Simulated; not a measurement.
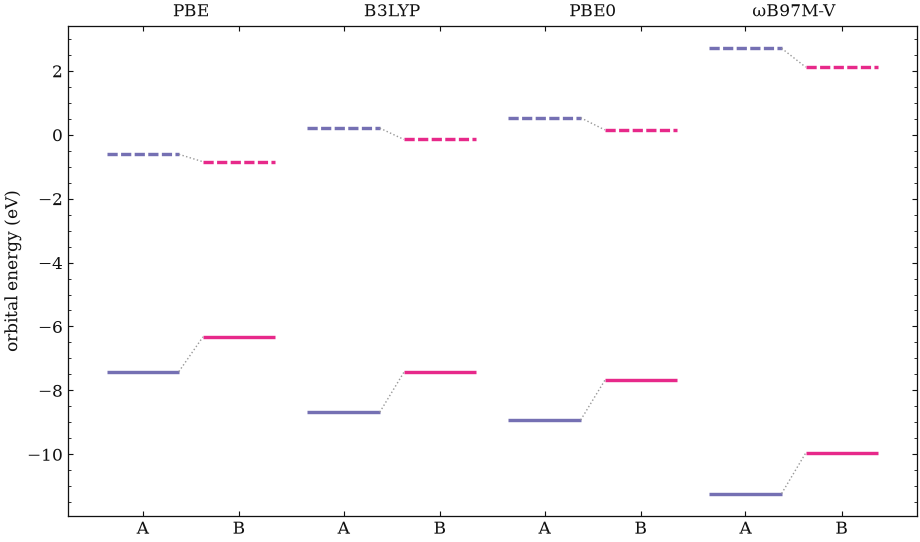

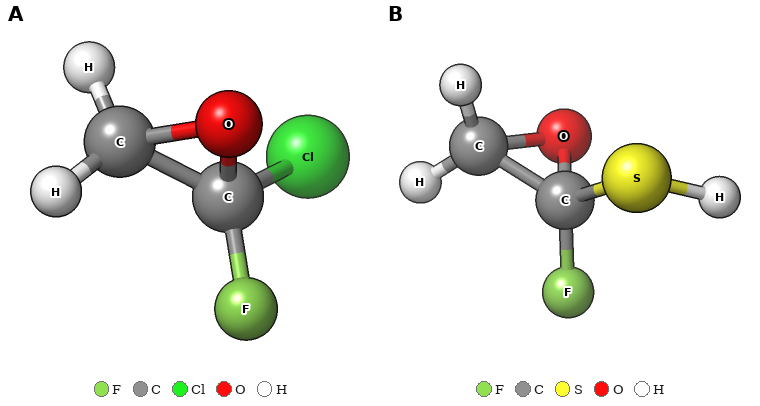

One change: A, C₂H₂ClFO (SMILES F[C@@]1(Cl)CO1), becomes B, C₂H₃FOS (SMILES F[C@]1(S)CO1). Cl on C is replaced by SH. HOMO (solid) and LUMO (dashed) computed in def2-TZVPP at PBE0-D4/def2-TZVP geometries, both minima by their frequencies, gas phase. Empty levels above zero depend strongly on the basis.

### What does the change do to HOMO and LUMO?

PBE: the HOMO rises by 1.09 eV, the LUMO falls by 0.23 eV, and the separation goes from 6.80 to 5.48 eV. B3LYP: the HOMO rises by 1.25 eV, the LUMO falls by 0.36 eV, and the separation goes from 8.89 to 7.28 eV. PBE0: the HOMO rises by 1.24 eV, the LUMO falls by 0.38 eV, and the separation goes from 9.46 to 7.84 eV. ωB97M-V: the HOMO rises by 1.27 eV, the LUMO falls by 0.59 eV, and the separation goes from 13.93 to 12.07 eV.

### Do the functionals agree on the effect?

They agree on the direction for both levels; the HOMO shift lies between 1.09 and 1.27 eV and the LUMO shift between −0.59 and −0.23 eV, while the separations themselves differ by up to 7.1 eV between functionals.
